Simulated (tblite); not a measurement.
**Geometry relaxation of C₄H₁₀Al₂N₂S (part 1 of 4)**

System: C₄H₁₀Al₂N₂S.
Method: GFN2-xTB geometry optimisation, gas phase (tblite 0.8.0).

It belongs to a series of runs on one base structure; here: H on C replaced by SCH3.

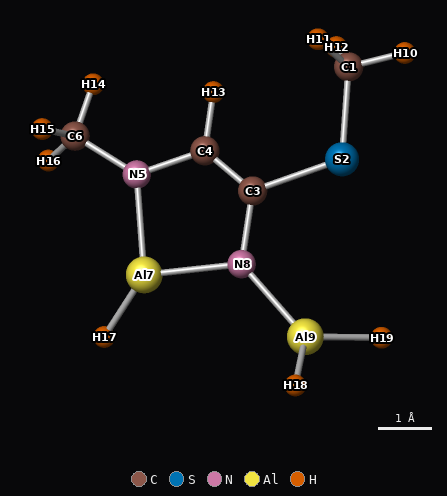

The structure as given in the input (ball-and-stick view, seen at a tilt; atoms are numbered from 1 in the order of the input). Sticks mark near contacts.

### The input
```
{"job": {"kind": "relax", "xc": "GFN2-xTB", "basis": "xTB"}, "charge": 0, "multiplicity": 1}
C     -2.092300    -2.450200    -0.218400
S     -2.232600    -0.671600    -0.143100
C     -0.569500     0.146500    -0.002900
C      0.493500    -0.506700     0.006400
N      1.759700     0.108300     0.119400
C      3.092700    -0.476300     0.140100
Al     1.320300     2.006100     0.183200
N     -0.568200     1.568500     0.070700
Al    -2.034600     2.800300     0.051100
H     -3.156500    -2.848800    -0.292500
H     -1.728400    -2.876300     0.746300
H     -1.510300    -2.823700    -1.059200
H      0.492600    -1.645600    -0.032800
H      2.995200    -1.517000    -0.232600
H      3.412200    -0.501600     1.204400
H      3.788800     0.032300    -0.525100
H      2.100300     3.269600    -0.242700
H     -2.371800     3.787800     1.256200
H     -3.201000     2.607600    -1.036200
```

The first line tells a small driver script what to run in tblite; the rest is the geometry in Å.

Machine: 1 CPU thread, shared host.

Run as:
```bash
OMP_NUM_THREADS=1 python <driver script> task.json out
```

### Log
```
step      E/eV     max force
  0    -677.14646    8.090
  1    -677.58051    4.930
  2    -677.93752    1.966
  3    -678.07759    1.481
  4    -678.14850    0.992
  5    -678.30357    0.511
  6    -678.32929    0.380
  7    -678.36204    0.393
  8    -678.38390    0.460
  9    -678.41415    0.339
 10    -678.43275    0.342
 11    -678.45039    0.289
 12    -678.46327    0.352
 13    -678.47481    0.316
 14    -678.48556    0.331
 15    -678.49659    0.292
 16    -678.50914    0.355
 17    -678.52466    0.367
 18    -678.54090    0.272
 19    -678.55378    0.239
 20    -678.56270    0.215
 21    -678.57127    0.265
 22    -678.58368    0.361
 23    -678.60333    0.393
 24    -678.62885    0.405
 25    -678.65271    0.485
 26    -678.67780    0.450
 27    -678.69850    0.384
 28    -678.71955    0.396
 29    -678.74003    0.348
 30    -678.75422    0.350
 31    -678.76810    0.295
 32    -678.78625    0.368
 33    -678.80441    0.323
 34    -678.82070    0.252
 35    -678.83294    0.225
 36    -678.84234    0.283
 37    -678.85243    0.314
 38    -678.86085    0.243
 39    -678.86730    0.178
 40    -678.87309    0.172
 41    -678.87942    0.231
 42    -678.88640    0.231
 43    -678.89293    0.211
 44    -678.89811    0.143
 45    -678.90262    0.198
 46    -678.90746    0.240
 47    -678.91405    0.217
 48    -678.92165    0.189
 49    -678.92956    0.184
 50    -678.93775    0.223
 51    -678.94633    0.259
 52    -678.95458    0.212
 53    -678.96104    0.184
 54    -678.96627    0.216
 55    -678.97265    0.221
 56    -678.98226    0.230
 57    -678.99485    0.250
 58    -679.00599    0.254
 59    -679.01309    0.266
 60    -679.01807    0.225
 61    -679.02183    0.185
 62    -679.02739    0.182
 63    -679.03546    0.167
 64    -679.04232    0.248
 65    -679.05195    0.315
 66    -679.06431    0.335
 67    -679.07749    0.291
 68    -679.08769    0.261
 69    -679.09861    0.352
 70    -679.11175    0.392
 71    -679.10088    0.474
 72    -679.13261    0.327
 73    -679.14166    0.262
 74    -679.16582    0.400
 75    -679.17769    0.392
 76    -679.20354    0.408
 77    -679.21586    0.256
 78    -679.22101    0.180
 79    -679.22337    0.133
 80    -679.22536    0.126
 81    -679.22721    0.126
 82    -679.22908    0.112
 83    -679.23053    0.074
 84    -679.23199    0.082
 85    -679.23323    0.089
 86    -679.23538    0.127
 87    -679.23772    0.114
 88    -679.24021    0.108
 89    -679.24244    0.101
 90    -679.24467    0.097
 91    -679.24719    0.107
 92    -679.25009    0.143
 93    -679.25296    0.138
 94    -679.25554    0.094
 95    -679.25795    0.095
 96    -679.26022    0.098
 97    -679.26228    0.131
 98    -679.26398    0.096
 99    -679.26542    0.082
100    -679.26664    0.085
101    -679.26781    0.102
102    -679.26900    0.103
103    -679.27037    0.072
104    -679.27191    0.076
105    -679.27388    0.086
106    -679.27590    0.138
107    -679.27829    0.158
108    -679.28076    0.150
109    -679.28376    0.122
110    -679.28618    0.157
111    -679.28835    0.123
112    -679.28963    0.108
113    -679.29067    0.082
114    -679.29151    0.089
115    -679.29255    0.080
116    -679.29342    0.066
117    -679.29415    0.056
118    -679.29466    0.042
119    -679.29505    0.048
120    -679.29539    0.040
121    -679.29570    0.047
122    -679.29597    0.049
123    -679.29627    0.051
124    -679.29658    0.056
125    -679.29694    0.060
126    -679.29734    0.053
127    -679.29791    0.041
128    -679.29815    0.043
129    -679.29867    0.044
130    -679.29926    0.043
131    -679.29986    0.082
132    -679.30057    0.073
133    -679.30152    0.096
134    -679.30257    0.055
135    -679.30328    0.093
136    -679.30393    0.064
137    -679.30446    0.052
138    -679.30554    0.041
139    -679.30610    0.049
140    -679.30672    0.042
141    -679.30713    0.038
142    -679.30760    0.039
143    -679.30807    0.043
144    -679.30851    0.048
145    -679.30889    0.044
146    -679.30928    0.046
147    -679.30975    0.045
148    -679.31025    0.047
149    -679.31067    0.042
150    -679.31103    0.046
151    -679.31142    0.039
152    -679.31180    0.040
153    -679.31210    0.037
154    -679.31229    0.034
155    -679.31244    0.029
156    -679.31257    0.025
157    -679.31277    0.033
158    -679.31296    0.030
159    -679.31317    0.034
160    -679.31342    0.044
161    -679.31374    0.044
162    -679.31409    0.046
163    -679.31446    0.045
164    -679.31486    0.040
165    -679.31529    0.045
166    -679.31566    0.039
167    -679.31590    0.028
168    -679.31607    0.027
169    -679.31623    0.025
170    -679.31639    0.023
171    -679.31652    0.017
172    -679.31661    0.021
173    -679.31669    0.025
174    -679.31680    0.026
175    -679.31695    0.027
176    -679.31714    0.031
177    -679.31735    0.030
178    -679.31755    0.036
179    -679.31773    0.031
180    -679.31788    0.021
181    -679.31798    0.017
182    -679.31806    0.013
183    -679.31810    0.013
184    -679.31814    0.015
185    -679.31820    0.016
186    -679.31829    0.020
187    -679.31845    0.029
188    -679.31871    0.041
189    -679.31906    0.045
190    -679.31941    0.044
191    -679.31970    0.043
192    -679.31989    0.032
193    -679.32000    0.028
194    -679.32010    0.021
195    -679.32020    0.022
196    -679.32027    0.019
197    -679.32032    0.017
198    -679.32035    0.012
199    -679.32036    0.010
200    -679.32037    0.007
```

### Trajectory as extended XYZ (Å, eV, eV/Å), 43 of the 201 frames kept, from step=0 to step=200
```
19
Properties=species:S:1:pos:R:3:forces:R:3 step=0 energy=-677.14646
C    -2.0923   -2.4502   -0.2184   -0.7370  -1.5850   0.8650
S    -2.2326   -0.6716   -0.1431    0.2600   1.5700   0.0430
C    -0.5695    0.1465   -0.0029   -5.6390   3.1590  -0.1510
C     0.4935   -0.5067    0.0064    6.0150  -5.4090   0.1210
N     1.7597    0.1083    0.1194   -0.2590   3.1850  -0.1190
C     3.0927   -0.4763    0.1401   -1.2070  -1.4420   0.4310
Al    1.3203    2.0061    0.1832   -1.1790  -2.2690  -0.6270
N    -0.5682    1.5685    0.0707   -0.0290   1.3810   0.0860
Al   -2.0346    2.8003    0.0511    0.0520  -1.5070   0.1040
H    -3.1565   -2.8488   -0.2925    1.1920   0.7170  -0.1720
H    -1.7284   -2.8763    0.7463    0.0820   0.3970  -0.6750
H    -1.5103   -2.8237   -1.0592   -0.0330   0.1790   0.0880
H     0.4926   -1.6456   -0.0328    0.1270   1.3280   0.0240
H     2.9952   -1.5170   -0.2326    0.2480   0.2420   0.2430
H     3.4122   -0.5016    1.2044    0.3880  -0.0440  -0.7070
H     3.7888    0.0323   -0.5251   -0.0690   0.2450   0.2900
H     2.1003    3.2696   -0.2427   -0.1320  -0.1720   0.2530
H    -2.3718    3.7878    1.2562    0.3370  -0.2220  -0.3780
H    -3.2010    2.6076   -1.0362    0.5830   0.2470   0.2810
19
Properties=species:S:1:pos:R:3:forces:R:3 step=5 energy=-678.30357
C    -2.0908   -2.4441   -0.1883    0.0170   0.3340   0.0270
S    -2.2226   -0.5741   -0.1388   -0.0410  -0.2130   0.0180
C    -0.6034    0.1697   -0.0097    0.1420  -0.2410   0.0540
C     0.5487   -0.5214    0.0236   -0.2330  -0.1810  -0.0340
N     1.7602    0.2070    0.0924   -0.0960  -0.1770   0.0290
C     3.0219   -0.4916    0.1472    0.3230  -0.2400   0.0820
Al    1.2175    1.9137    0.0842    0.1920   0.4160  -0.2260
N    -0.5801    1.6043    0.0717   -0.2460  -0.1940  -0.0260
Al   -2.0641    2.6579    0.0850   -0.1390  -0.0230   0.1990
H    -3.1153   -2.7928   -0.3150    0.0690   0.2420   0.0750
H    -1.6908   -2.8514    0.7376    0.0360   0.2520  -0.0280
H    -1.5145   -2.7929   -1.0395    0.1210   0.2640   0.0020
H     0.5540   -1.6035   -0.0289    0.1950   0.1250   0.0210
H     2.9751   -1.5208   -0.2170   -0.2860   0.0320  -0.0450
H     3.4481   -0.5197    1.1525   -0.1540  -0.0630   0.2400
H     3.7508    0.0316   -0.4609    0.1440   0.1760  -0.2550
H     2.0353    3.1796   -0.1889   -0.2040  -0.1420   0.1140
H    -2.3150    3.7315    1.1956    0.2000  -0.2580  -0.0190
H    -3.1248    2.6265   -1.0101   -0.0380  -0.1090  -0.2290
19
Properties=species:S:1:pos:R:3:forces:R:3 step=10 energy=-678.43275
C    -2.0717   -2.3744   -0.1823   -0.0150  -0.0140   0.0000
S    -2.2338   -0.5574   -0.1295   -0.0060   0.3120   0.0420
C    -0.6068    0.1296    0.0030    0.0280   0.0760   0.0160
C     0.5535   -0.5383    0.0262    0.1840  -0.1470   0.0190
N     1.7622    0.2064    0.0927   -0.0710   0.0030  -0.0200
C     3.0352   -0.5003    0.1514   -0.2500   0.0550  -0.0160
Al    1.1812    1.9038   -0.0034    0.0070   0.0370   0.0540
N    -0.6133    1.5607    0.0660    0.1110  -0.0500  -0.0120
Al   -2.1141    2.5782    0.1128    0.0440  -0.0960  -0.2780
H    -3.0937   -2.7131   -0.3020   -0.0680  -0.0990  -0.0030
H    -1.6632   -2.7694    0.7394    0.0750   0.0890   0.1180
H    -1.4824   -2.6993   -1.0314    0.0780   0.1250  -0.0750
H     0.6233   -1.6114   -0.0239   -0.0310  -0.1230   0.0110
H     2.9057   -1.5206   -0.2266    0.1520   0.1180   0.0030
H     3.4182   -0.5473    1.1836   -0.0640  -0.0220  -0.2460
H     3.7556    0.0434   -0.4749   -0.0660  -0.2540   0.2190
H     1.9858    3.1647   -0.1467   -0.0320   0.1610  -0.0270
H    -2.2443    3.6542    1.1979   -0.0190  -0.0670   0.2200
H    -3.1072    2.5998   -1.0597   -0.0570  -0.1030  -0.0260
19
Properties=species:S:1:pos:R:3:forces:R:3 step=14 energy=-678.48556
C    -2.0683   -2.3375   -0.1786   -0.0210   0.1150   0.0380
S    -2.2392   -0.5100   -0.1156   -0.0130  -0.0810   0.0350
C    -0.5948    0.1109    0.0118   -0.0470   0.0520  -0.0370
C     0.5626   -0.5675    0.0297   -0.1740   0.1110   0.0130
N     1.7476    0.2074    0.0882    0.0200  -0.0140  -0.0920
C     3.0070   -0.5000    0.1498    0.0810  -0.0970  -0.0170
Al    1.1778    1.9126   -0.0228    0.1030   0.0150   0.0730
N    -0.6017    1.5386    0.0589    0.0990   0.1270  -0.0410
Al   -2.1213    2.5379    0.0790    0.0970   0.0200   0.0640
H    -3.0876   -2.6978   -0.2937    0.1250  -0.0660  -0.0180
H    -1.6419   -2.7051    0.7525   -0.0170   0.0660  -0.0910
H    -1.4579   -2.6236   -1.0339   -0.1020   0.0760   0.1120
H     0.6453   -1.6439   -0.0183   -0.0470   0.0800   0.0350
H     2.8994   -1.5105   -0.2383   -0.0260  -0.1680  -0.0710
H     3.3879   -0.5646    1.1704   -0.0060  -0.0260   0.1510
H     3.7563    0.0091   -0.4525    0.0670   0.1170  -0.0360
H     1.9593    3.2015   -0.1387   -0.0670   0.0300  -0.0250
H    -2.2196    3.5906    1.2397   -0.0610  -0.2970  -0.1320
H    -3.1206    2.5611   -1.0953   -0.0090  -0.0580   0.0380
19
Properties=species:S:1:pos:R:3:forces:R:3 step=19 energy=-678.55378
C    -2.0704   -2.2441   -0.1576    0.0600  -0.0730  -0.0200
S    -2.2699   -0.4321   -0.0731    0.0010   0.1130   0.0570
C    -0.6009    0.1336    0.0064    0.0700   0.0820  -0.0270
C     0.5408   -0.5677    0.0376    0.1270   0.0460  -0.0650
N     1.7456    0.1907    0.0388    0.0800  -0.0270   0.0200
C     2.9955   -0.5410    0.1418    0.0340  -0.0030   0.0210
Al    1.2275    1.9178   -0.0190    0.1090  -0.0040  -0.0550
N    -0.5434    1.5563    0.0234   -0.0140   0.0080  -0.1150
Al   -2.1013    2.4646    0.0274   -0.1740  -0.1500  -0.0660
H    -3.0413   -2.7051   -0.2875   -0.1210   0.1250   0.0650
H    -1.6070   -2.5871    0.7574    0.0210  -0.0680   0.1230
H    -1.4496   -2.4785   -1.0106    0.1180  -0.0210  -0.1380
H     0.6412   -1.6445    0.0102   -0.1790   0.1190   0.0520
H     2.8902   -1.5483   -0.2775    0.0540   0.1060   0.0670
H     3.3289   -0.6117    1.1860   -0.0500  -0.1410  -0.0960
H     3.7706   -0.0085   -0.4151   -0.0290  -0.0540   0.0210
H     1.8899    3.2773   -0.1384    0.0240  -0.0830   0.0110
H    -2.2214    3.3639    1.2611   -0.1700   0.0370   0.1340
H    -3.1349    2.4735   -1.1188    0.0400  -0.0120   0.0110
19
Properties=species:S:1:pos:R:3:forces:R:3 step=24 energy=-678.62885
C    -2.0397   -2.1633   -0.1384   -0.0340   0.1630   0.0610
S    -2.2605   -0.3303    0.0046    0.2540  -0.1870  -0.0070
C    -0.5717    0.2092   -0.0235   -0.0060   0.1270  -0.0640
C     0.5461   -0.5221    0.0176   -0.1170  -0.0650   0.1220
N     1.7810    0.1815   -0.0097   -0.0460   0.0160   0.0360
C     2.9992   -0.5874    0.1385   -0.0280  -0.0220  -0.0030
Al    1.3052    1.9167   -0.0586   -0.3060  -0.0200  -0.1100
N    -0.4772    1.6186   -0.0905   -0.1610   0.1860  -0.0500
Al   -2.1571    2.3062    0.0021    0.1440   0.1310   0.2530
H    -3.0232   -2.6212   -0.2471    0.2060   0.1700  -0.0420
H    -1.5707   -2.4979    0.7880   -0.0390  -0.0520  -0.2630
H    -1.4109   -2.3360   -1.0173   -0.2490  -0.0690   0.3120
H     0.5458   -1.5932    0.0734    0.1700  -0.1900   0.0260
H     2.9025   -1.5736   -0.3068   -0.0490  -0.1640  -0.2600
H     3.2603   -0.7434    1.1880    0.0840   0.0990   0.1030
H     3.7957   -0.0427   -0.3656    0.1730  -0.0780   0.1050
H     1.8451    3.3054   -0.1280    0.3230   0.1900  -0.0020
H    -2.3365    3.1082    1.3249   -0.1980  -0.2080  -0.0580
H    -3.1431    2.3744   -1.1592   -0.1220  -0.0280  -0.1570
19
Properties=species:S:1:pos:R:3:forces:R:3 step=29 energy=-678.74003
C    -2.0172   -2.0667   -0.1015   -0.0160  -0.1410  -0.0210
S    -2.2043   -0.2589    0.0805   -0.1680   0.0290   0.0570
C    -0.5379    0.2961   -0.0695   -0.0280  -0.1190   0.1010
C     0.5453   -0.4838    0.0330    0.1050   0.0650   0.0420
N     1.8086    0.1746   -0.0347    0.0010   0.1590  -0.0190
C     3.0010   -0.6450    0.1315   -0.0170   0.0620   0.0070
Al    1.3216    1.9359   -0.1338    0.2130   0.1990  -0.0640
N    -0.4666    1.7099   -0.2072    0.0310  -0.1900   0.0890
Al   -2.2093    2.2185    0.0048   -0.0330   0.1280  -0.2040
H    -2.9990   -2.4968   -0.2223   -0.2140  -0.0030   0.0180
H    -1.5377   -2.4690    0.7800    0.0150  -0.0500   0.1460
H    -1.4206   -2.2565   -0.9819    0.0620  -0.0190  -0.1590
H     0.4995   -1.5628    0.1399    0.1770   0.2850   0.0050
H     2.9074   -1.6053   -0.3912   -0.0590   0.1380   0.0490
H     3.2172   -0.8382    1.1919   -0.0990  -0.0660  -0.1060
H     3.8560   -0.1080   -0.2834   -0.0250  -0.0230  -0.0020
H     1.9160    3.3484   -0.1189    0.1140  -0.3290  -0.0110
H    -2.5249    2.8341    1.3878   -0.0940  -0.1620   0.0270
H    -3.1648    2.2828   -1.2125    0.0330   0.0380   0.0440
19
Properties=species:S:1:pos:R:3:forces:R:3 step=33 energy=-678.80441
C    -2.0176   -2.0676   -0.0918   -0.0660   0.0300  -0.0450
S    -2.2048   -0.2462    0.1162    0.1970  -0.2500   0.0560
C    -0.5353    0.3071   -0.0624    0.0110   0.1310   0.1510
C     0.5668   -0.4406    0.0532   -0.0050   0.0520  -0.0180
N     1.8288    0.2117   -0.0411    0.0310  -0.0250  -0.0040
C     2.9969   -0.6447    0.1257    0.0060   0.1200  -0.0320
Al    1.3394    1.9587   -0.1858   -0.1980  -0.1870   0.0250
N    -0.4653    1.7183   -0.2265   -0.0140   0.1780   0.0710
Al   -2.2289    2.2201   -0.0215    0.2400  -0.0560   0.1250
H    -3.0292   -2.4416   -0.2104    0.0850  -0.1210   0.0510
H    -1.5341   -2.4872    0.7909   -0.1730   0.0760  -0.1460
H    -1.4279   -2.2551   -0.9880   -0.1220   0.0370   0.1130
H     0.5381   -1.5081    0.1673    0.1130  -0.1350   0.0680
H     2.8867   -1.5869   -0.4216   -0.0720   0.0770  -0.0100
H     3.1869   -0.8790    1.1805   -0.1240  -0.0120  -0.0290
H     3.8811   -0.1318   -0.2554   -0.0560   0.0440  -0.0210
H     2.0060    3.2999   -0.1180    0.1950   0.0970  -0.0420
H    -2.6295    2.7110    1.4104    0.0270  -0.1500  -0.1700
H    -3.1681    2.2712   -1.2291   -0.0750   0.0940  -0.1420
```

Run time: the GFN2-xTB geometry optimisation behind this (19 atoms in its input) took 3.8 s of wall time on one thread of Arm Neoverse N1, with a peak memory of 0.18 GiB. The machine was shared with other jobs.
